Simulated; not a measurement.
# Run report: CHClGeNO, frequency calculation

The run: frequency calculation of CHClGeNO, multiplicity 2, SMILES O=C=[N][GeH][Cl]. Method and program: HF/3-21G, UHF.

The geometry was optimised with HF/3-21G. Figures and captions count atoms from 1; the log counts them from 0 in places.

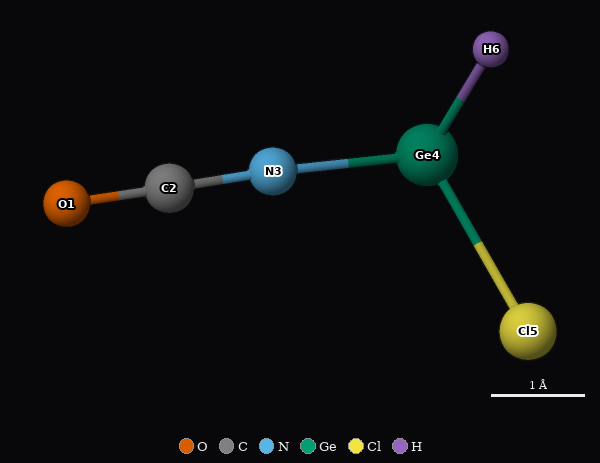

Fig. 1: The structure as given in the input (ball-and-stick view, seen on its broad side; atoms are numbered from 1 in the order of the input). Sticks mark near contacts.

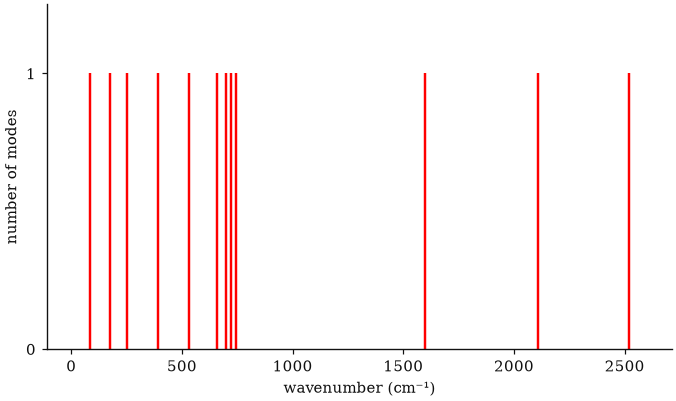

Fig. 2: Harmonic vibrational wavenumbers from the force constants; neighbouring modes closer than 11 cm⁻¹ are counted in one stick. 12 modes from 84 to 2520 cm⁻¹, none imaginary.

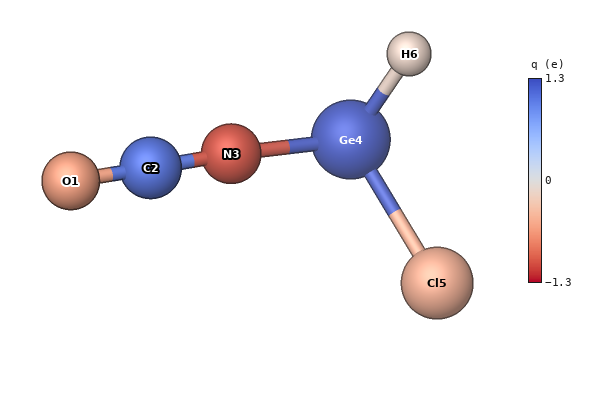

Fig. 3: Mulliken charges, as the colour of each atom (ball-and-stick view, seen at a tilt; atoms are numbered from 1 in the order of the input). By element: O −0.57, C +1.05, N −1.04, Ge +1.23, Cl −0.52 and H −0.15 e.

The input and output of the run follow.

Input:
```yaml
basis:
  gaussian:
    orbitals: 3-21G.json
crystal:
  periodic: [false, false, false]
  atoms:
    - {symbol: O, position_ang: [-0.313814, -1.855920, -2.172866]}
    - {symbol: C, position_ang: [-0.275124, -1.033602, -1.345640]}
    - {symbol: "N", position_ang: [-0.249723, -0.201695, -0.509636]}
    - {symbol: Ge, position_ang: [-0.128846, 1.090168, 0.687589]}
    - {symbol: Cl, position_ang: [2.010248, 1.179521, 1.384050]}
    - {symbol: H, position_ang: [-1.000840, 0.757527, 1.910303]}
total_charge: 0
magnetization:
  spin_polarized: true
  initial_magnetization: 1
hamiltonian:
  xc: hf
phonons:
  temperatures:
    t_min: 298.15
    t_max: 298.15
    t_step: 1
```

Command:
```bash
dft run job.yaml --threads 1 --pin off --max-ram 3480MiB --events-out events.jsonl --progress --plain --runs-dir runs
```

Log:
```
Functional definition: HF
  name "HF"
  exchange = exact_x
  correlation = 0
781 factors; integrals over basis functions are off by at most 2.3e-4 eV
mean field evaluation 1: about -73183.3444 eV, gradient 2.4e1 eV
mean field evaluation 2: about -73183.4932 eV, gradient 2.4e1 eV
mean field evaluation 4: about -73186.2377 eV, gradient 2.7e0 eV
mean field evaluation 8: about -73186.3015 eV, gradient 1.9e-1 eV
mean field -73186.30253989 eV, -2689.5470108833 hartree, gradient 1.5e-5 eV, S^2 0.754743; 0 other end points of the search recorded, 0 dependent functions left out
the calculation of the forces begins
reference -73186.30253989 eV, -2689.5470108833 hartree; 36, 35 occupied and 29, 30 virtual orbitals, 781 factors
these checks for a lower state are left out or cut short: stability, starts, cluster_reference, orbital_swaps, neighbouring_geometries, increment
781 factors; integrals over basis functions are off by at most 2.3e-4 eV
mean field evaluation 16: about -73186.3024 eV, gradient 1.4e-1 eV
mean field -73186.30252691 eV, -2689.5470104063 hartree, gradient 2.5e-6 eV, S^2 0.754742; 0 other end points of the search recorded, 0 dependent functions left out
[... from here on the field's lines of each further geometry are left out, up to the last ...]
the calculation of the forces begins
reference -73186.30250532 eV, -2689.5470096131 hartree; 36, 35 occupied and 29, 30 virtual orbitals, 781 factors
these checks for a lower state are left out or cut short: stability, starts, cluster_reference, orbital_swaps, neighbouring_geometries, increment
781 factors; integrals over basis functions are off by at most 2.3e-4 eV
mean field evaluation 256: about -73186.0923 eV, gradient 6.7e-1 eV
mean field -73186.30250539 eV, -2689.5470096156 hartree, gradient 2.4e-6 eV, S^2 0.754718; 0 other end points of the search recorded, 0 dependent functions left out
the calculation of the forces begins
reference -73186.30250539 eV, -2689.5470096156 hartree; 36, 35 occupied and 29, 30 virtual orbitals, 781 factors
Total energy: -73186.30253989 eV, -2689.5470108833 hartree
Atom 0 at    -0.313814    -1.855920    -2.172866 Å, force    -0.000033     0.000130    -0.000098 eV/Å
Atom 1 at    -0.275124    -1.033602    -1.345640 Å, force    -0.000227     0.000343     0.000463 eV/Å
Atom 2 at    -0.249723    -0.201695    -0.509636 Å, force     0.000368    -0.001010    -0.000696 eV/Å
Atom 3 at    -0.128846     1.090168     0.687589 Å, force    -0.000005     0.000450     0.000394 eV/Å
Atom 4 at     2.010248     1.179521     1.384050 Å, force    -0.000086     0.000043    -0.000019 eV/Å
Atom 5 at    -1.000840     0.757527     1.910303 Å, force    -0.000018     0.000043    -0.000045 eV/Å
Dipole moment:    -0.698404     0.359003     0.086627 e Å
Vibrations: 83.87 176.54 249.88 393.75 533.26 658.97 700.92 720.77 746.19 1597.57 2109.95 2520.29 cm⁻¹, zero-point energy 0.650417 eV
```

Results in brief:

| quantity | value |
| --- | --- |
| outcome | converged |
| total energy | −2689.547011 hartree |
| basis functions | 65 |
| largest force | 0.001 eV/Å |
| ⟨S²⟩ | 0.755 |
| zero-point energy | 0.023902 hartree |
| dipole moment | 3.79 D |
| wavenumbers, lowest and highest | 84 and 2520 cm⁻¹ |
| hardware | 1 thread of Arm Neoverse N1, 112 GiB of memory available, shared host |
| wall time | 72 s |
| peak memory | 0.17 GiB |
